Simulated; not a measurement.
# Structure: Honeycomb CdO monolayer

Honeycomb CdO monolayer; a = 3.658 Å in the plane. Cell and atoms were relaxed with PBE with D3(BJ) dispersion.

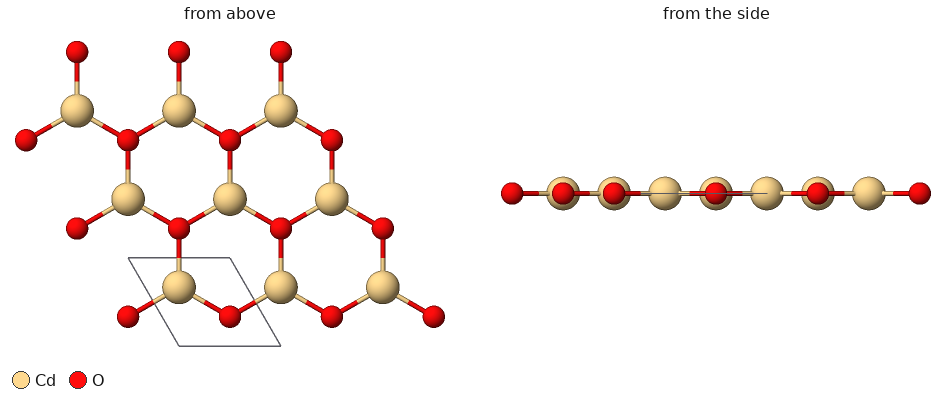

All atoms lie in one plane. Around each Cd lie three O, in a flat triangle, 2.11 Å away.

Run time: 19 s on 2 threads of Arm Neoverse V1, shared host (cell relaxation, PBE-D3(BJ), CdO, 2 atoms, k-mesh 12×12×1, cutoff 420 eV).
